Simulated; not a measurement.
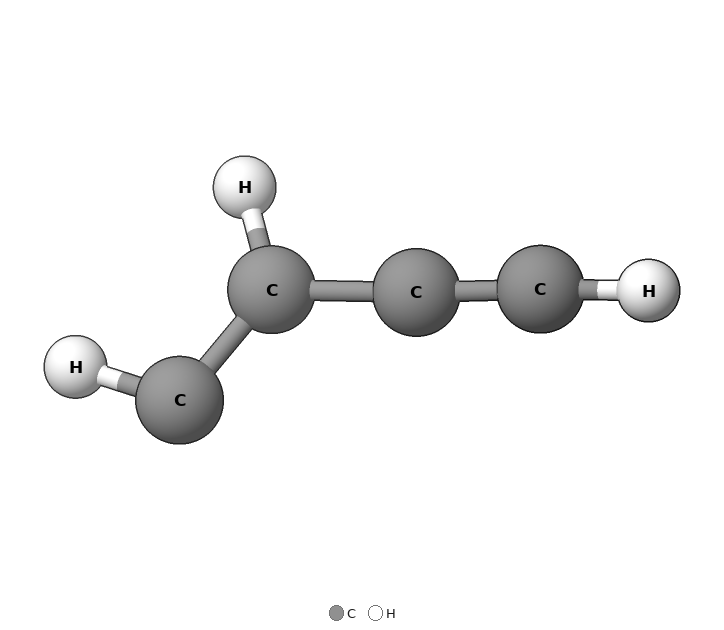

The species has charge −1 and is a spin singlet. The geometry was computed by an optimisation with PBE0-D4/def2-TZVPD. No frequency run is at hand to confirm it as a minimum. Properties computed with RKS PBE0-D4/def2-TZVPD.

> What is the dispersion correction?

−10.6 kJ/mol.

Cost: the PBE0-D4/def2-TZVPD run behind this (7 atoms in its input) needed 23 s of wall time on 2 threads of Arm Neoverse V1. The host was shared, and the program was a development build.
